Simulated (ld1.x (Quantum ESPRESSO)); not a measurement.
# A TM potential for Gd, from input to tests

Task: generate the file, and judge it by its errors in other configurations, its logarithmic derivatives, its ghosts and its cutoff.

Program: ld1.x (Quantum ESPRESSO) 7.5. Reference atom: BLYP, scalar-relativistic, spherical and spin-unpolarised. All values are calculated.

6 further runs of the same task are left out: 6 that didn't finish.

## (1) The atom and the settings

The settings as typed:

* element: gadolinium (Gd, Z = 64)
* type: norm-conserving Troullier–Martins (Kleinman–Bylander form)
* frozen core: [Kr] 4d10 4f7
* valence charge: 11
* reference configuration: 5s2 5p6 5d1 6s1 6p0 (charge +1)
* partial waves: 5s (bound): rc 2.66 bohr; 5p (bound): rc 1.96 bohr; 5d (bound): rc 3.98 bohr
* occupied shells without a wave: 6s
* local potential: the d channel
* core correction: not asked for

## (2) Generation

Gd.in reads:

```
 &input
   title='Gd', zed=64., rel=1, dft='BLYP', iswitch=3,
   config='[Xe] 4f7 5d1 6s1 6p0',
   nld=3, rlderiv=4.30, eminld=-6.0, emaxld=5.0, deld=0.02
 /
 &inputp
   pseudotype=2, tm=.true., lloc=2,
   nlcc=.false.,
   file_pseudopw='Gd.UPF', file_wfcaegen='ae.wfc', file_wfcncgen='nc.wfc', file_beta='beta', file_chi='chi'
 /
3
5S  1  0   2.00   0.00  2.66  2.66  0.0
5P  2  1   6.00   0.00  1.96  1.96  0.0
5D  3  2   1.00   0.00  3.98  3.98  0.0
 &test
   configts(1)='5s2 5p6 5d1 6s1 6p0'
 /
```

Launch:

```
$ ld1.x < Gd.in > Gd.out
```

Output in Gd.out (without the banner and most projector matrices):

```text
     Program LD1 v.7.5
     --------------------------- All-electron run ----------------------------

     Gd
     scalar relativistic calculation

     atomic number is 64.00
     dft =BLYP   lsd =0 sic =0 latt =0  beta=0.20 tr2=1.0E-14
     Exchange-correlation= BLYP
                           (   1   3   1   3   0   0   0)
     mesh =1263 r(mesh) = 101.10069 a.u. xmin = -7.00 dx = 0.01250
     1 Ry =  13.60569312 eV, c = 137.03599908

     n l     nl                  e(Ry)          e(Ha)          e(eV)
     1 0     1S 1( 2.00)     -3683.5451     -1841.7726    -50117.1847
     2 0     2S 1( 2.00)      -608.5846      -304.2923     -8280.2158
     2 1     2P 1( 6.00)      -541.6215      -270.8108     -7369.1363
     3 0     3S 1( 2.00)      -135.2532       -67.6266     -1840.2130
     3 1     3P 1( 6.00)      -114.5140       -57.2570     -1558.0429
     4 0     4S 1( 2.00)       -27.5917       -13.7959      -375.4048
     4 1     4P 1( 6.00)       -20.7559       -10.3780      -282.3986
     3 2     3D 1(10.00)       -87.1401       -43.5700     -1185.6014
     5 0     5S 1( 2.00)        -4.1083        -2.0542       -55.8965
     5 1     5P 1( 6.00)        -2.4542        -1.2271       -33.3910
     4 2     4D 1(10.00)       -11.3037        -5.6518      -153.7945
     4 3     4F 1( 7.00)        -1.0904        -0.5452       -14.8358
     5 2     5D 1( 1.00)        -0.6113        -0.3056        -8.3169
     6 0     6S 1( 1.00)        -0.6826        -0.3413        -9.2870
     6 1     6P 1( 0.00)        -0.4200        -0.2100        -5.7143

     final scf error:  7.7E-15 reached in  31 iterations

     Etot =  -22543.411256 Ry,  -11271.705628 Ha, -306718.735495 eV

     Ekin =   24210.175414 Ry,   12105.087707 Ha,  329396.217136 eV
     Encl =  -54962.395089 Ry,  -27481.197545 Ha, -747801.480891 eV
     Eh   =    8707.175424 Ry,    4353.587712 Ha,  118467.156792 eV
     Exc  =    -498.367005 Ry,    -249.183502 Ha,   -6780.628531 eV

     normalization and overlap integrals

     s(1S/1S) =  1.000000  <r> =   0.0219  <r2> =    0.0007  r(max) =   0.0140
     s(2S/2S) =  1.000000  <r> =   0.0933  <r2> =    0.0103  r(max) =   0.0794
     s(2P/2P) =  1.000000  <r> =   0.0824  <r2> =    0.0083  r(max) =   0.0642
     s(3S/3S) =  1.000000  <r> =   0.2444  <r2> =    0.0682  r(max) =   0.2239
     s(3P/3P) =  1.000000  <r> =   0.2430  <r2> =    0.0684  r(max) =   0.2212
     s(4S/4S) =  1.000000  <r> =   0.5528  <r2> =    0.3449  r(max) =   0.5174
     s(4P/4P) =  1.000000  <r> =   0.5852  <r2> =    0.3894  r(max) =   0.5372
     s(3D/3D) =  1.000000  <r> =   0.2212  <r2> =    0.0575  r(max) =   0.1811
     s(5S/5S) =  1.000000  <r> =   1.3317  <r2> =    1.9953  r(max) =   1.1956
     s(5P/5P) =  1.000000  <r> =   1.5599  <r2> =    2.7647  r(max) =   1.3547
     s(4D/4D) =  1.000000  <r> =   0.6360  <r2> =    0.4692  r(max) =   0.5577
     s(4F/4F) =  1.000000  <r> =   0.8650  <r2> =    0.9847  r(max) =   0.5647
     s(5D/5D) =  1.000000  <r> =   2.5760  <r2> =    7.9212  r(max) =   1.9467
     s(6S/6S) =  1.000000  <r> =   3.6518  <r2> =   14.9935  r(max) =   3.2095
     s(6P/6P) =  1.000000  <r> =   4.6861  <r2> =   24.7498  r(max) =   4.0699

     ------------------------ End of All-electron run ------------------------

     --------------------- Generating NC pseudopotential ---------------------

      Generating local pot.: lloc=2, matching radius rcloc =   3.9800

      Wfc   5S  rcut= 2.628  Using Troullier-Martins method

      Wfc   5P  rcut= 1.947  Using Troullier-Martins method

     ------------------- End of pseudopotential generation -------------------

     [... the all-electron block is printed once more ...]


     Computing logarithmic derivative in   4.30547

       Warning: n=1, l=0 expected 0 nodes, found 1
       Setting wfc to zero for this iteration
       (This warning will only be printed once per wavefunction)

       Warning: n=2, l=1 expected 0 nodes, found 1
       Setting wfc to zero for this iteration
       (This warning will only be printed once per wavefunction)

       Warning: n=2, l=0 expected 1 nodes, found 2
       Setting wfc to zero for this iteration
       (This warning will only be printed once per wavefunction)

     Message from routine run_pseudo:
     Warning: convergence not achieved
     Computing logarithmic derivative in   4.30547
     Computing the partial wave expansion
     R is outside the sphere for l=    0 j= 0.00
     R is outside the sphere for l=    1 j= 0.00
       no projector for channel:   2

     ---------------------- Testing the pseudopotential ----------------------

     Gd
     scalar relativistic calculation

     atomic number is 64.00   valence charge is 11.00
     dft =BLYP   lsd =0 sic =0 latt =0  beta=0.20 tr2=1.0E-14
     mesh =1263 r(mesh) = 101.10069 xmin = -7.00 dx = 0.01250

     n l     nl             e AE (Ry)        e PS (Ry)    De AE-PS (Ry)
     1 0     5S   1( 2.00)       -4.10832       -4.10831       -0.00000
     2 1     5P   1( 6.00)       -2.45420       -2.45420        0.00001
     3 2     5D   1( 1.00)       -0.61128       -0.61128        0.00000
     2 0     6S   1( 1.00)       -0.68258       -0.84310        0.16052  !
     3 1     6P   1( 0.00)       -0.41999       -0.42077        0.00078

     eps = 1.7E-10  iter =201

     Etot =  -22543.411256 Ry,  -11271.705628 Ha, -306718.735495 eV
     Etotps =   -74.755230 Ry,     -37.377615 Ha,   -1017.096714 eV

     Ekin =      19.487192 Ry,       9.743596 Ha,     265.136760 eV
     Encl =    -134.193503 Ry,     -67.096751 Ha,   -1825.795619 eV
     Ehrt =      53.015995 Ry,      26.507997 Ha,     721.319356 eV
     Ecxc =      -8.945453 Ry,      -4.472726 Ha,    -121.709088 eV
     Epseu=      -4.119461 Ry,      -2.059731 Ha,     -56.048123 eV

     ---------------------- End of pseudopotential test ----------------------
```

Wall time 3.9 s (1 thread, shared host). This counts the later configuration tests of the new file too.

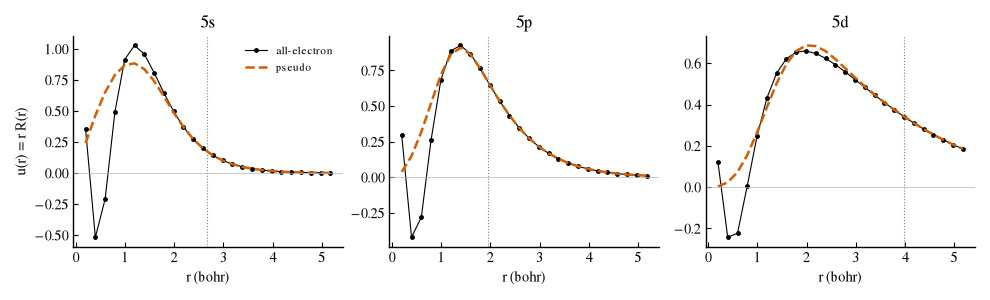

Bound waves of the atom and their pseudo partners (5s, 5p, 5d), with the matching radii dotted. The curves join 26 sampled radii, too few to resolve the innermost nodes.

(Continued in part 2 of 2.)
